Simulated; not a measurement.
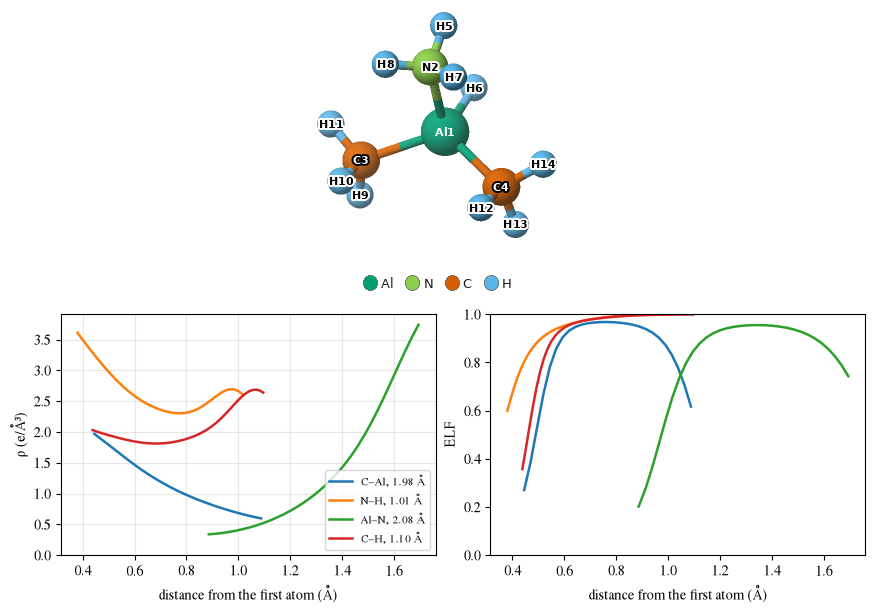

Figure 1: C$_{2}$H$_{10}$AlN. Electron density and electron localisation function along straight lines between neighbouring atoms. The curves leave out the atomic cores. The structure is drawn too.

The product side of a reaction path; geometry: PBE0-D4/def2-TZVP; a saddle point, not a minimum.

Theory: RKS PBE0-D4/def2-TZVPP.

```xyz
14

Al   -0.5109   -0.1121    0.4032
N     1.5268   -0.3166    0.7931
C    -0.7254   -1.4039   -1.0786
C    -0.6032    1.8154   -0.0286
H     1.6692   -0.6348    1.7455
H    -1.0648   -0.5626    1.8485
H     2.0120    0.5672    0.6806
H     1.9536   -0.9923    0.1682
H    -1.7678   -1.4509   -1.4123
H    -0.1327   -1.1355   -1.9614
H    -0.4495   -2.4261   -0.7945
H    -0.0102    2.0786   -0.9127
H    -1.6321    2.1210   -0.2479
H    -0.2651    2.4524    0.7970
```

Question: What can be read from the curves?

Answer: C–Al (1.98 Å): ρ is about 0.7 e/Å³ halfway; the ELF peaks at about 0.95 between the atoms (a polar covalent bond).
N–H (1.01 Å): the density is about 2.9 e/Å³ at the midpoint; the ELF climbs to about 1 towards the hydrogen, as it does in any bond to H: an ordinary covalent bond to hydrogen.
Al–N (2.08 Å): the density is about 0.45 e/Å³ at the midpoint; the ELF peaks at about 0.95 in the valence shell of N, 0.7 Å from its nucleus, and is about 0.75 at the midpoint.
C–H (1.10 Å): the density is about 1.9 e/Å³ at the midpoint; the ELF climbs to about 1 towards the hydrogen (a covalent bond by its length).

Timing: a run of the PBE0-D4/def2-TZVPP calculation behind this (14 atoms in its input) took 2.2 s (wall time) on 4 threads of Arm Neoverse V2. The command was `dft run in.yaml --threads 4 --pin off --events-out ev --progress --plain --max-ram 9574MiB`. The host was shared, and the program was a development build.
